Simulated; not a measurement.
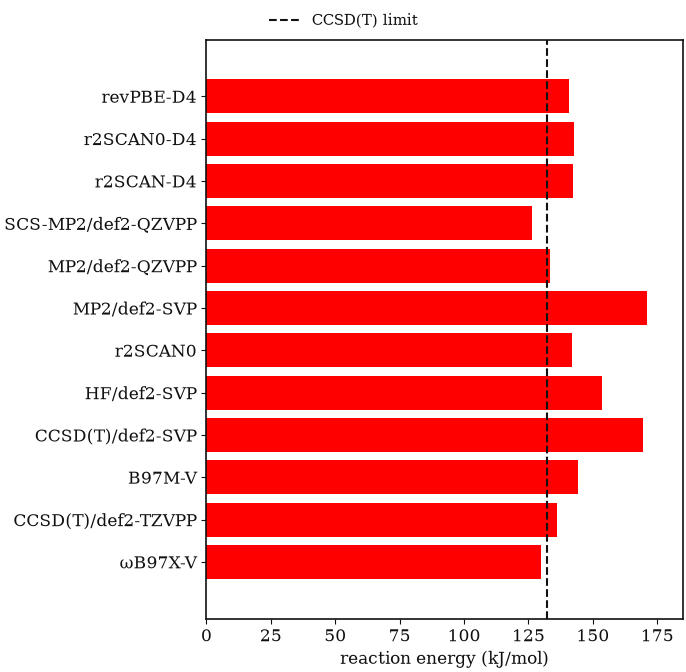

Electronic reaction energy of AlGeSiH₇ ([AlH2][SiH2][GeH3]) + BH₂OF (OBF) → AlBH₃F (F[BH][AlH2]) + GeSiH₆O (O[SiH2][GeH3]) (SMILES in brackets) at several levels (functionals in def2-TZVPP unless a basis is named), isolated molecules at PBE0-D4 triple-zeta geometries, minima by their frequencies, no zero-point or thermal terms. The line is frozen-core CCSD(T) at the basis limit (MP2 extrapolated from triple and quadruple zeta, plus CCSD(T) less MP2 in a smaller set). No dispersion term is added to r2SCAN0. The distance of SCS-MP2/def2-QZVPP, MP2/def2-QZVPP, MP2/def2-SVP, HF/def2-SVP, CCSD(T)/def2-SVP and CCSD(T)/def2-TZVPP to the limit includes basis error.

> What do zero-point energy and temperature add?

Zero-point change −5.5 kJ/mol; at 298.15 K and 1 bar the CCSD(T) limit plus thermal terms gives an enthalpy of reaction of 127.4 and a free energy of 126.7 kJ/mol (harmonic PBE0-D4 modes, ideal gas).

> Give the values.

```csv
level,kJ/mol,less CCSD(T) limit
revPBE-D4,140.9,8.7
r2SCAN0-D4,142.6,10.5
r2SCAN-D4,142.1,10.0
SCS-MP2/def2-QZVPP,126.4,−5.8
MP2/def2-QZVPP,133.2,1.0
MP2/def2-SVP,171.2,39.0
r2SCAN0,142.1,9.9
HF/def2-SVP,153.4,21.2
CCSD(T)/def2-SVP,169.4,37.2
B97M-V,144.1,12.0
CCSD(T)/def2-TZVPP,136.1,3.9
ωB97X-V,129.8,−2.4
CCSD(T) limit,132.2,0.0
```

Caveats: no scalar relativity up to krypton; outer-core shells are correlated without core-valence functions, which makes the correlated values less sure.
